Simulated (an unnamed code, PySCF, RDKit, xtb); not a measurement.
**Solving NaCuCS, step by step**

Given the formula NaCuCS and nothing else, which arrangement of the atoms is the most stable in the gas at 298.15 K, and what are its properties?

Plan: many cheap relaxations first (GFN2-xTB), then density-functional screening, relaxation at PBE0-D3(BJ)/def2-SVP, vibrations and a final energy. The numbers are computed, not measured.

6 further runs of the same task are left out: 6 set aside as unsound or not needed.

## Step 1: Candidates

All bonding patterns within simple valence rules are listed by program: one Lewis structure each, at most two rings and one unusual centre or charged pair. O–O, O–halogen and N–halogen bonds and N–N–N chains are not drawn. That gives 7 candidates.

```
label               SMILES     spin
 c091      [Na][C](=S)[Cu]  singlet
 c153  [Na][C]1=[S+][Cu-]1  singlet
 c295  [Cu][C]1=[S+][Na-]1  singlet
 c375      [Na][C]#[S][Cu]  singlet
 c491      S=[C+][Na-][Cu]  singlet
 c914      [Na][S]#[C][Cu]  singlet
 c972      [Na][Cu-][C+]=S  singlet
```

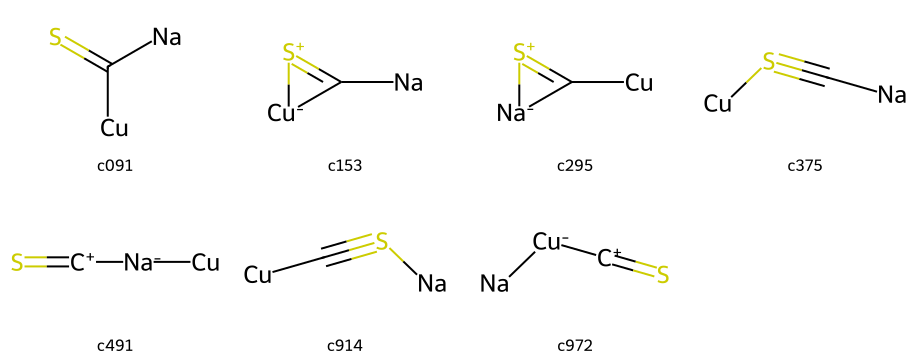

Structural formulas of the candidates.

Candidates are built by distance geometry, with a force field where one applies, in up to four conformers (letters a to d). 10 starts with atoms placed at random are added, to find patterns that the rules miss.

## Step 2: Cheap relaxation of all starts

All 18 starts are relaxed the same way. One of them, c710 (atoms placed at random), in full:

The input, start.xyz:

```xyz
4
c710
C     -1.751090     0.219860     0.217390
Cu     0.666550    -0.151270     1.180510
Na    -0.308200    -0.612580    -1.522570
S      0.624990     1.544570    -0.536370
```

On the command line:

```
$ xtb start.xyz --gfn 2 --opt
```

The program printed (excerpt; [...] marks lines left out):

```text
* xtb version 6.7.1
[...]
          :  # basis functions                  28          :
[...]
          :  # electrons                        22          :
[...]
          :  Hamiltonian                  GFN2-xTB          :
[...]
          :  net charge                          0          :
          :  unpaired electrons                  0          :
[...]
   *** convergence criteria satisfied after 25 iterations ***
[...]
   *** GEOMETRY OPTIMIZATION CONVERGED AFTER 28 ITERATIONS ***
[...]
   *** convergence criteria satisfied after 3 iterations ***
[...]
         ::                     SUMMARY                     ::
         :::::::::::::::::::::::::::::::::::::::::::::::::::::
         :: total energy              -9.402784247639 Eh    ::
         :: gradient norm              0.000264613785 Eh/a0 ::
         :: HOMO-LUMO gap              0.717282480651 eV    ::
         ::.................................................::
         :: SCC energy                -9.458304973244 Eh    ::
         :: -> isotropic ES            0.003148987012 Eh    ::
         :: -> anisotropic ES          0.002377722011 Eh    ::
         :: -> anisotropic XC         -0.015289329137 Eh    ::
         :: -> dispersion             -0.002267782495 Eh    ::
         :: repulsion energy           0.055520725605 Eh    ::
         :: add. restraining           0.000000000000 Eh    ::
         :: total charge              -0.000000001133 e     ::
         :::::::::::::::::::::::::::::::::::::::::::::::::::::
[...]
        11        2.0000           -0.3048912              -8.2965 (HOMO)
        12        0.0000           -0.2785316              -7.5792 (LUMO)
[...]
          | TOTAL ENERGY               -9.402784247639 Eh   |
          | GRADIENT NORM               0.000264613785 Eh/α |
          | HOMO-LUMO GAP               0.717282480651 eV   |
           -------------------------------------------------
[...]
```

## Step 3: What the search left

16 of the 18 relaxations converged; 9 ended on a minimum already found. 7 distinct structures remain:

```
label             start          SMILES after     spin  energy (kcal/mol)           note
 c710  random and drawn      [Na][Cu][C][S] ‡  singlet                0.0               
c491a  drawn and random      [S][C][Na][Cu] ‡  singlet               14.5  bonds changed
c295a             drawn    [Cu][C]1[Na][S]1 ‡  singlet               29.1               
c091a             drawn    [Cu][C]1[Na][S]1 ‡  singlet               29.1  bonds changed
c914a             drawn       [Na][S]#[C][Cu]  singlet               29.3               
c153a  drawn and random  [Na]1[C]2[Cu][S]12 ‡  singlet               30.3  bonds changed
 c414            random    [C][Cu]1[Na][S]1 ‡  singlet               64.8
```

‡ marks the bonded skeleton alone, with all bonds drawn single: no Lewis structure was assigned that passes a check against the bond lengths.

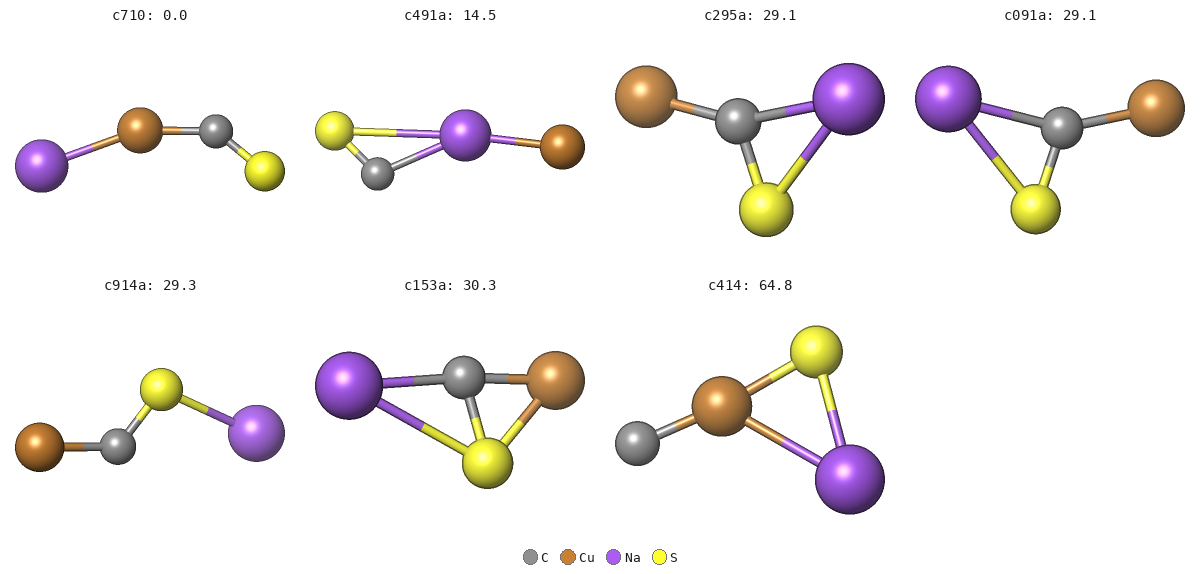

The 7 lowest minima that did not fall apart, with their GFN2-xTB energies in kcal/mol.

## Step 4: Screening with a density functional

A choice of the minima (the low ones first, few conformers of a pattern, up to a cap) and the lowest that fell apart get a single point at r2SCAN-D4/def2-SVP on the tight-binding geometry, and one at HF/STO-3G for comparison. The lowest singlets are also tried as triplets at the same geometry (label ending in t). The first, c710:

The input, input.yaml:

```yaml
basis:
  gaussian:
    orbitals: def2-SVP
crystal:
  periodic: [false, false, false]
  atoms:
    - {symbol: C, position_ang: [-0.385269, 1.193546, 0.719889]}
    - {symbol: Cu, position_ang: [-0.361122, -0.508180, -0.020527]}
    - {symbol: Na, position_ang: [0.014510, -2.354935, -1.746623]}
    - {symbol: S, position_ang: [-0.035869, 2.670149, 0.386221]}
hamiltonian:
  xc: r2scan
  dispersion: d4
scf:
  lower_state_search: off
```

On the command line:

```
$ dft run input.yaml --threads 1 --pin off --max-ram 2610MiB --events-out events.jsonl --progress --plain --runs-dir runs
```

The program printed (excerpt; [...] marks lines left out):

```text
Warning: RAYON_NUM_THREADS=1 ignored (pool sized by the plan → 1); use --threads N
Functional definition: r2SCAN
  name "r2SCAN"
[...]
922 factors; their error is unknown
[...]
mean field -60913.24234418 eV, -2238.5203676699 hartree, gradient 7.7e-6 eV, S^2 0.000000; 0 other end points of the search recorded, 0 dependent functions left out
reference -60913.24235966 eV, -2238.5203682388 hartree; 31, 31 occupied and 47, 47 virtual orbitals, 922 factors
Total energy: -60913.26382282 eV, -2238.5211569956 hartree
Checks for a lower state left out: stability, starts, cluster_reference, orbital_swaps, neighbouring_geometries, increment
```

It took 2.8 s on 1 thread of Arm Neoverse V1, shared host.

Relative energies in kcal/mol, each column from its lowest structure that stays in one piece:

```
 label                SMILES     spin  GFN2-xTB  HF/STO-3G  r2SCAN-D4/def2-SVP
  c710      [Na][Cu][C][S] ‡  singlet       0.0        0.0                 0.0
 c295a    [Cu][C]1[Na][S]1 ‡  singlet      29.1       47.0                 4.9
 c091a    [Cu][C]1[Na][S]1 ‡  singlet      29.1       48.2                 5.2
c295at    [Cu][C]1[Na][S]1 ‡  triplet         –          –                16.9
 c710t      [Na][Cu][C][S] ‡  triplet         –          –                19.4
 c914a       [Na][S]#[C][Cu]  singlet      29.3       53.3                21.2
 c491a      [S][C][Na][Cu] ‡  singlet      14.5       74.4                32.0
 c153a  [Na]1[C]2[Cu][S]12 ‡  singlet      30.3        5.7                33.2
```

‡ marks the bonded skeleton alone, with all bonds drawn single: no Lewis structure was assigned that passes a check against the bond lengths.

## Step 5: Patterns that tight binding lost

Some ordinary bonding patterns rearranged or fell apart under GFN2-xTB. Their starts are relaxed at r2SCAN-D4/def2-SVP instead (label ending in r). The first, c375ar:

The input, input.yaml:

```yaml
crystal:
  periodic: [false, false, false]
  atoms:
    - {symbol: C, position_ang: [-0.681991, 1.465380, 0.718384]}
    - {symbol: Cu, position_ang: [2.643369, 1.228992, 0.259418]}
    - {symbol: Na, position_ang: [-2.853515, 1.606237, 1.063329]}
    - {symbol: S, position_ang: [0.655343, 1.318657, 0.512253]}
basis:
  gaussian:
    orbitals: def2-SVP
hamiltonian:
  xc: {name: r2SCAN}
  dispersion: d4
scf:
  lower_state_search: off
relax:
  f_tol: 0.01
```

On the command line:

```
$ dft run input.yaml --threads 1 --pin off --max-ram 2610MiB --events-out events.jsonl --progress --plain --runs-dir runs
```

The program printed (excerpt; [...] marks lines left out):

```text
Warning: RAYON_NUM_THREADS=1 ignored (pool sized by the plan → 1); use --threads N
[...]
Functional definition: r2SCAN
  name "r2SCAN"
[...]
922 factors; their error is unknown
[...]
mean field -60908.84061470 eV, -2238.3586070951 hartree, gradient 2.6e-6 eV, S^2 0.000000; 0 other end points of the search recorded, 0 dependent functions left out
[...]
reference -60908.84062986 eV, -2238.3586076523 hartree; 31, 31 occupied and 47, 47 virtual orbitals, 922 factors
[...]
Atom 0 at    -0.792532     1.056799     0.442992 Å, force     0.001769    -0.000407    -0.001766 eV/Å
Atom 1 at     2.446780     1.812785     0.716372 Å, force    -0.006496    -0.003817    -0.002468 eV/Å
Atom 2 at    -2.560105     2.093406     1.392901 Å, force     0.001491    -0.000474    -0.000005 eV/Å
Atom 3 at     0.669063     0.656276     0.001119 Å, force     0.003236     0.004697     0.004239 eV/Å
Dipole moment:    -1.818660     0.578174     0.606664 e Å
Checks for a lower state left out: stability, starts, cluster_reference, orbital_swaps, neighbouring_geometries, increment
```

Wall time 63 s (1 thread of Arm Neoverse V1, shared host).

Energies at r2SCAN-D4/def2-SVP after that relaxation, from the lowest structure of the screen (which was not relaxed at this level):

```
 label           SMILES     spin  energy (kcal/mol)
c375ar  [Na][C]#[S][Cu]  singlet               32.1
```

## Step 6: Refinement at PBE0-D3(BJ)/def2-SVP

5 candidates are relaxed at PBE0-D3(BJ)/def2-SVP (chosen among the lowest in one piece, with other spins of them). The first, c710:

The input, input.yaml:

```yaml
crystal:
  periodic: [false, false, false]
  atoms:
    - {symbol: C, position_ang: [-0.385269, 1.193546, 0.719889]}
    - {symbol: Cu, position_ang: [-0.361122, -0.508180, -0.020527]}
    - {symbol: Na, position_ang: [0.014510, -2.354935, -1.746623]}
    - {symbol: S, position_ang: [-0.035869, 2.670149, 0.386221]}
basis:
  gaussian:
    orbitals: def2-SVP
hamiltonian:
  xc: {name: PBE0}
  dispersion: d3bj
scf:
  lower_state_search: "off"
relax:
  f_tol: 0.003
```

On the command line:

```
$ dft run input.yaml --threads 1 --pin off --max-ram 2610MiB --events-out events.jsonl --progress --plain --runs-dir runs
```

The program printed (excerpt; [...] marks lines left out):

```text
Warning: RAYON_NUM_THREADS=1 ignored (pool sized by the plan → 1); use --threads N
[...]
Functional definition: PBE0
  name "PBE0"
[...]
855 factors; integrals over basis functions are off by at most 3.2e-4 eV
[...]
mean field -60900.89732867 eV, -2238.0666967180 hartree, gradient 4.6e-6 eV, S^2 0.000000; 0 other end points of the search recorded, 0 dependent functions left out
[...]
Atom 0 at    -0.383289     1.221400     0.726469 Å, force    -0.000258     0.000098    -0.000104 eV/Å
Atom 1 at    -0.433019    -0.552492     0.150760 Å, force     0.000230    -0.000050     0.000067 eV/Å
Atom 2 at     0.058336    -2.339881    -1.855989 Å, force    -0.000069    -0.000048    -0.000044 eV/Å
Atom 3 at    -0.009778     2.671553     0.317720 Å, force     0.000098    -0.000000     0.000080 eV/Å
Dipole moment:     0.149238    -0.490056    -0.588568 e Å
Checks for a lower state left out: stability, starts, cluster_reference, orbital_swaps, neighbouring_geometries, increment
```

It took 20 s on 1 thread of Arm Neoverse V1, shared host.

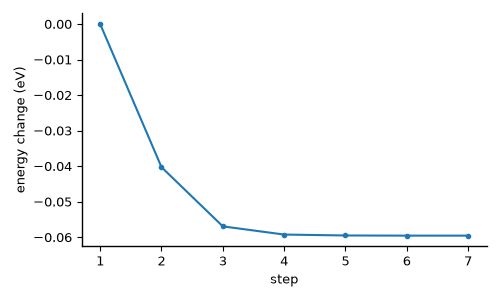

Energy along the run, all evaluated steps.

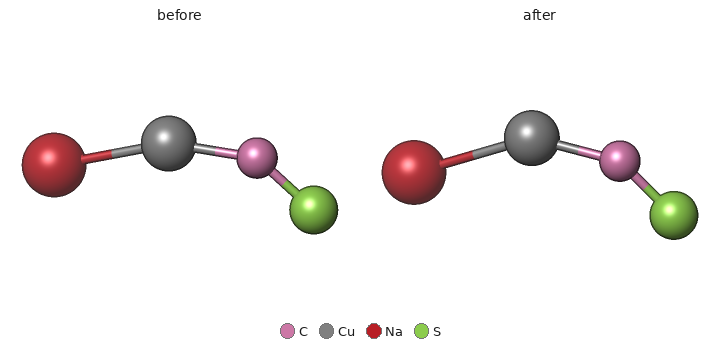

Before and after, at one scale.

After the run. Bond lengths: C1–Cu2 1.866 Å, Cu2–Na3 2.732 Å, C1–S4 1.552 Å. Angles: C1–Cu2–Na3 147.6°, Cu2–C1–S4 144.4°.

## Step 7: After refinement

```
 label     spin  r2SCAN-D4/def2-SVP (kcal/mol)  PBE0-D3(BJ)/def2-SVP, relaxed (kcal/mol)     time                                note
  c710  singlet                            0.0                                       0.0     20 s                                    
 c295a  singlet                            4.9                                       3.3     14 s                                    
 c091a  singlet                            5.2                                       3.3     17 s               same minimum as c295a
c295at  triplet                           16.9                                       4.8  2.4 min  rearranged to [S]1[C]2[Cu][Na]12 ‡
 c710t  triplet                           19.4                                       4.8  4.9 min              same minimum as c295at
```

‡ marks the bonded skeleton alone, with all bonds drawn single: no Lewis structure was assigned that passes a check against the bond lengths.

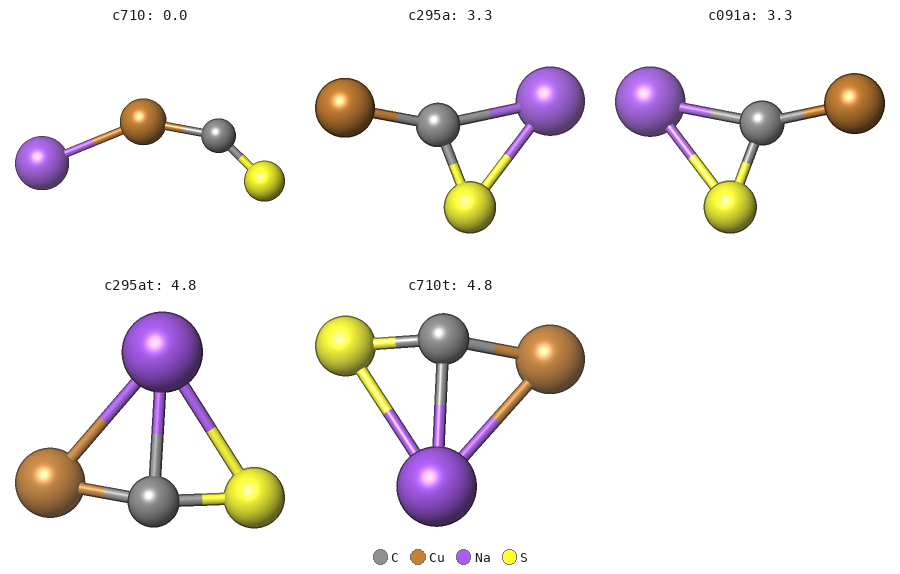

The relaxed structures, with energies at PBE0-D3(BJ)/def2-SVP in kcal/mol.

## Step 8: Harmonic analysis of the finalists

The lowest few in one piece go on as finalists. Harmonic vibrations at PBE0-D3(BJ)/def2-SVP test each finalist and give the zero-point energy and the thermal terms. The first, c710:

The input, input.yaml:

```yaml
crystal:
  periodic: [false, false, false]
  atoms:
    - {symbol: C, position_ang: [-0.383289, 1.221400, 0.726469]}
    - {symbol: Cu, position_ang: [-0.433019, -0.552492, 0.150760]}
    - {symbol: Na, position_ang: [0.058336, -2.339881, -1.855989]}
    - {symbol: S, position_ang: [-0.009778, 2.671553, 0.317720]}
basis:
  gaussian: {orbitals: def2-SVP}
magnetization: {spin_polarized: false}
hamiltonian: {xc: {name: PBE0}, dispersion: d3bj}
scf: {lower_state_search: off}
phonons: {}
```

On the command line:

```
$ dft run input.yaml --threads 1 --pin off --max-ram 2610MiB --events-out events.jsonl --progress --plain --runs-dir runs
```

The program printed (excerpt; [...] marks lines left out):

```text
Warning: RAYON_NUM_THREADS=1 ignored (pool sized by the plan → 1); use --threads N
Functional definition: PBE0
  name "PBE0"
[...]
854 factors; integrals over basis functions are off by at most 3.8e-4 eV
[...]
mean field -60900.95738094 eV, -2238.0689035978 hartree, gradient 3.8e-6 eV, S^2 0.000000; 0 other end points of the search recorded, 0 dependent functions left out
[...]
Atom 1 at    -0.433019    -0.552492     0.150760 Å, force     0.000227    -0.000054     0.000073 eV/Å
Atom 2 at     0.058336    -2.339881    -1.855989 Å, force    -0.000068    -0.000055    -0.000051 eV/Å
Atom 3 at    -0.009778     2.671553     0.317720 Å, force     0.000101     0.000018     0.000079 eV/Å
Dipole moment:     0.149238    -0.490056    -0.588567 e Å
Vibrations: 42.11 153.33 181.36 197.61 404.25 1307.97 cm⁻¹, zero-point energy 0.141753 eV
Checks for a lower state left out: stability, starts, cluster_reference, orbital_swaps, neighbouring_geometries, increment
```

Run time: 58 s. Hardware: 1 thread of Arm Neoverse V1, shared host.

## Step 9: Thermal terms of the finalists

At 298.15 K and 1 atm, ideal gas, rigid rotor and harmonic oscillator:

```
 label                SMILES     spin  point group  lowest mode (cm⁻¹)  zero-point (kcal/mol)  G − E (kcal/mol)
  c710      [Na][Cu][C][S] ‡  singlet           Cs                  42                    3.3             -16.7
 c295a    [Cu][C]1[Na][S]1 ‡  singlet           Cs                 124                    3.5             -15.8
c295at  [S]1[C]2[Cu][Na]12 ‡  triplet           C1                  97                    3.2             -17.3
```

Chiral structures get −RT ln 2 for their mirror image.

‡ marks the bonded skeleton alone, with all bonds drawn single: no Lewis structure was assigned that passes a check against the bond lengths.

## Step 10: Energies at the top level

Each finalist gets a single point at CCSD(T)/def2-TZVP.

c710, CCSD(T)/def2-TZVP:

input.yaml, as its differences from that of step 8:

```diff
@@ -8,6 +8,9 @@
 basis:
-  gaussian: {orbitals: def2-SVP}
-magnetization: {spin_polarized: false}
-hamiltonian: {xc: {name: PBE0}, dispersion: d3bj}
-scf: {lower_state_search: off}
-phonons: {}
+  gaussian:
+    orbitals: def2-TZVP
+correlation:
+  method: ccsd_t
+  frozen_orbitals: {Cu: 5, S: 5, C: 1, Na: 1}
+magnetization:
+  spin_polarized: false
+  initial_magnetization: 0
```

On the command line:

```
$ dft run input.yaml --threads 1 --pin off --max-ram 2610MiB --events-out events.jsonl --progress --plain --runs-dir runs
```

The program printed (excerpt; [...] marks lines left out):

```text
Warning: RAYON_NUM_THREADS=1 ignored (pool sized by the plan → 1); use --threads N
Functional definition: HF
  name "HF"
[...]
1172 factors; integrals over basis functions are off by at most 8.8e-4 eV
[...]
mean field -60847.91395300 eV, -2236.1195935753 hartree, gradient 2.2e-6 eV, S^2 0.000000; 5 other end points of the search recorded, 0 dependent functions left out; unrestricted orbitals would lower it
12 core orbitals not correlated: weight in the atoms' cores, before any rotation towards them, 1.000 or more for the frozen orbitals, at most 0.000 for the correlated occupied ones
reference -60847.91395300 eV, -2236.1195935753 hartree; 19, 19 occupied and 114, 114 virtual orbitals, 1172 factors
second order -33.15029360 eV of doubles, -0.00000000 eV of singles
cycle   1  -27.52451809 eV  change     5.6e0 eV  update   3.4e-1
[...]
cycle  20  -30.37397401 eV  change    3.4e-5 eV  update   8.3e-6
perturbative correction -1.46140602 eV, -0.0537056807 hartree
Total energy: -60879.74933303 eV, -2237.2895222125 hartree
```

Wall time 2.2 min (1 thread of Arm Neoverse V1, shared host); peak memory 1.1 GiB.

## Step 11: c295a at CCSD(T)/def2-TZVP

The input, input.yaml:

```yaml
crystal:
  periodic: [false, false, false]
  atoms:
    - symbol: C
      position_ang: [-2.907594, 1.448523, 2.822935]
    - symbol: Cu
      position_ang: [-4.073720, 0.023882, 2.513003]
    - symbol: Na
      position_ang: [-2.221596, 3.595040, 3.298525]
    - symbol: S
      position_ang: [-1.266869, 1.207192, 2.755651]
basis:
  gaussian: {orbitals: def2-TZVP}
correlation: {method: ccsd_t, frozen_orbitals: {Cu: 5, S: 5, C: 1, Na: 1}}
```

On the command line:

```
$ dft run input.yaml --threads 1 --pin off --max-ram 2610MiB --events-out events.jsonl --progress --plain --runs-dir runs
```

The program printed (excerpt; [...] marks lines left out):

```text
Warning: RAYON_NUM_THREADS=1 ignored (pool sized by the plan → 1); use --threads N
Functional definition: HF
  name "HF"
[...]
1174 factors; integrals over basis functions are off by at most 7.5e-4 eV
[...]
mean field -60847.99877156 eV, -2236.1227105997 hartree, gradient 4.6e-6 eV, S^2 0.000000; 3 other end points of the search recorded, 0 dependent functions left out; unrestricted orbitals would lower it
[...]
reference -60847.99877156 eV, -2236.1227105997 hartree; 19, 19 occupied and 114, 114 virtual orbitals, 1174 factors
second order -32.90317486 eV of doubles, -0.00000000 eV of singles
cycle   1  -30.25330426 eV  change   -5.9e-1 eV  update   4.9e-2
[...]
cycle  17  -30.32533930 eV  change   -4.3e-6 eV  update   1.9e-5
perturbative correction -1.32563613 eV, -0.0487162294 hartree
Total energy: -60879.64974699 eV, -2237.2858624930 hartree
```

Run time: 70 s. Hardware: 1 thread of Arm Neoverse V1, shared host; peak memory 0.83 GiB.

Not all finalists finished at this level, so the ranking falls back on PBE0-D3(BJ)/def2-SVP.

For c710, c295a the log finds that unrestricted Hartree-Fock orbitals lie lower, a sign to watch the closed-shell reference there.

## Step 12: The ranking

Energies in kcal/mol from c710; G adds the thermal terms to the PBE0-D3(BJ)/def2-SVP energy.

```
 label                SMILES     spin  PBE0-D3(BJ)/def2-SVP    G  share at equilibrium     T1
  c710      [Na][Cu][C][S] ‡  singlet                   0.0  0.0                99.9 %  0.036
c295at  [S]1[C]2[Cu][Na]12 ‡  triplet                   4.8  4.3                 0.1 %      –
 c295a    [Cu][C]1[Na][S]1 ‡  singlet                   3.3  4.3                 0.1 %  0.045
```

‡ marks the bonded skeleton alone, with all bonds drawn single: no Lewis structure was assigned that passes a check against the bond lengths.

Lowest found: c710, `[Na][Cu][C][S]` ‡, a singlet of point group Cs. Bond lengths: C1–Cu2 1.866 Å, Cu2–Na3 2.732 Å, C1–S4 1.552 Å. Angles: C1–Cu2–Na3 147.6°, Cu2–C1–S4 144.4°.

```xyz
4

C    -0.3833    1.2214    0.7265
Cu   -0.4330   -0.5525    0.1508
Na    0.0583   -2.3399   -1.8560
S    -0.0098    2.6716    0.3177
```

‡ marks the bonded skeleton alone, with all bonds drawn single: no Lewis structure was assigned that passes a check against the bond lengths.

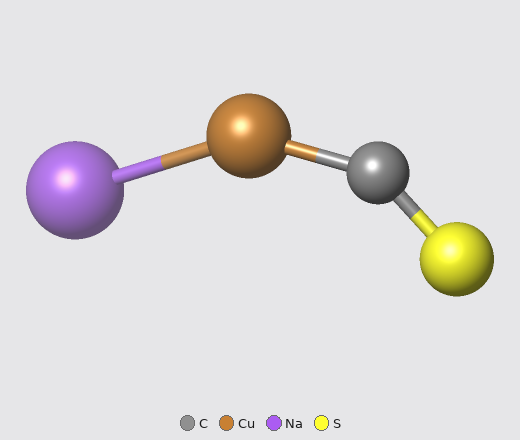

The lowest structure found, seen from a chosen angle (carbon grey, copper orange, sodium purple, sulfur yellow).

(Part 1 of 2 ends here.)
